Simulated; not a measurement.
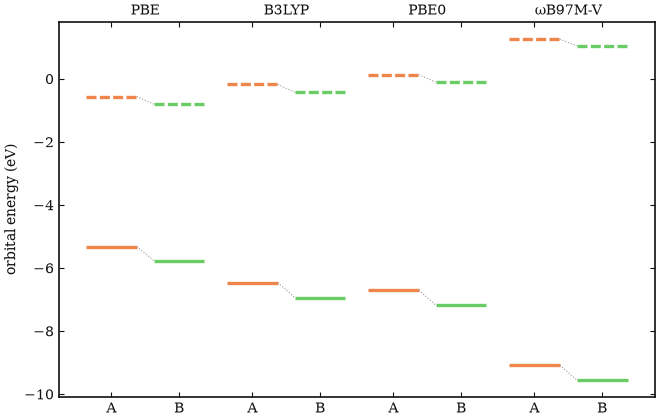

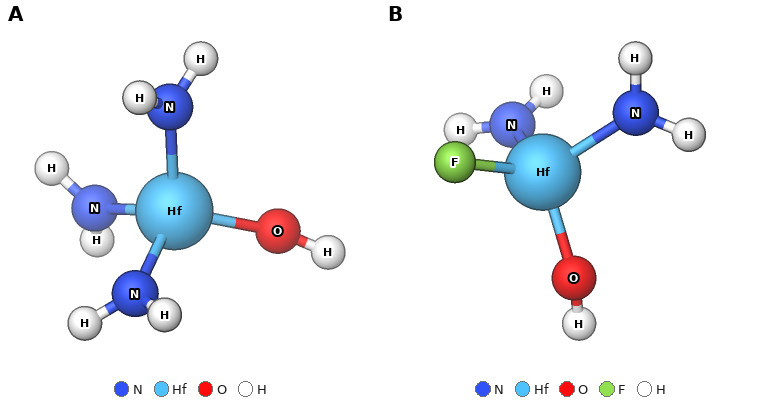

One change: A, HfN₃H₇O (SMILES [NH2][Hf]([NH2])([NH2])[OH]), becomes B, HfN₂H₅OF (SMILES [NH2][Hf]([NH2])([OH])[F]). NH₂ on Hf is replaced by F. HOMO (solid) and LUMO (dashed) computed in def2-TZVPP at PBE0-D4/def2-TZVP geometries, both minima by their frequencies, gas phase. Empty levels above zero depend strongly on the basis.

Q: What does the change do to HOMO and LUMO?

A: PBE: the HOMO falls by 0.44 eV, the LUMO falls by 0.24 eV, and the separation goes from 4.76 to 4.96 eV. B3LYP: the HOMO falls by 0.47 eV, the LUMO falls by 0.25 eV, and the separation goes from 6.29 to 6.51 eV. PBE0: the HOMO falls by 0.48 eV, the LUMO falls by 0.23 eV, and the separation goes from 6.83 to 7.08 eV. ωB97M-V: the HOMO falls by 0.48 eV, the LUMO falls by 0.21 eV, and the separation goes from 10.34 to 10.60 eV.

Q: Do the functionals agree on the effect?

A: They agree on the direction for both levels; the HOMO shift lies between −0.48 and −0.44 eV and the LUMO shift between −0.25 and −0.21 eV, while the separations themselves differ by up to 5.6 eV between functionals.

Known limits of this run: core potentials past krypton; spin-orbit coupling is left out, and with Hf it can shift these values.
